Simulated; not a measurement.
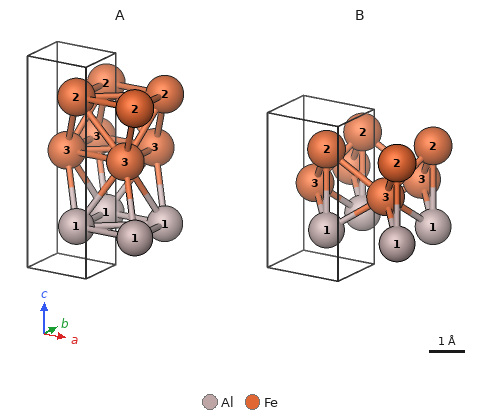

Two geometries of a crystal of AlFe₂ (a generated structure, set up in P3m1) (coarse preliminary run), drawn at one scale. One is the start of a relaxation, the other its converged end. The picture is a ball-and-stick view of the cell of the calculation, repeated 2 × 2 × 1 with one cell outlined, seen slightly off an axis.

All numbers below come from DFT PBE, scalar-relativistic, plane waves, PAW. (plane-wave cutoff 420 eV; k-point mesh 6 × 6 × 4; occupations gaussian; smearing width 0.1 eV; collinear spin; cell and atoms relaxed; force threshold 0.04 eV/Å; at most 70 steps)

### Which one is relaxed?

Structure A is the relaxed one. Over 14 accepted moves (18 points after the start) the energy falls by 1053 meV per atom. Largest force component: 3.1 eV/Å at the start, 0.0024 eV/Å at the end. The pressure goes from 38.67 to 0.00 GPa. The line search rejected the trial step at point 8 of the run. At 3 points the geometry stayed and the basis and grid were re-selected for the new cell (energy shift of 106 meV per atom at most each time). Al1 moves most relative to the cell: 0.36 Å along −c. By element the largest moves are Al 0.36 Å, Fe 0.20 Å. Cell: a = b 3.152 → 2.611 Å (−17.1 %), c 4.564 → 6.241 Å (+36.7 %). Volume −6.1 %. Among the contacts that change: Al1–Fe2 2.382 → 3.818 Å, Al1–Al1 3.152 → 2.611 Å, Fe2–Fe2 3.152 → 2.611 Å, Al1–Fe3 2.120 → 2.501 Å. Bonds break: Al1–Fe2 (2.38 → 3.82 Å). Among the angles between lasting bonds that change: Al1–Fe3–Fe2 66.3° → 103.3°, Fe3–Al1–Fe3 96.0° → 63.0°, Al1–Fe3–Al1 96.0° → 63.0°. The space group stays P3m1 (No. 156).

Cost: the PBE cell relaxation behind this (3 atoms in its input) took 54 s of wall time on 4 threads of Arm Neoverse V1, with a peak memory of 0.36 GiB. Command: `dft run input.yaml --threads 4 --pin off --max-ram 8192MiB --backend cpu --events-out ev --progress --plain --runs-dir out`. The host was shared, and the program was a development build.
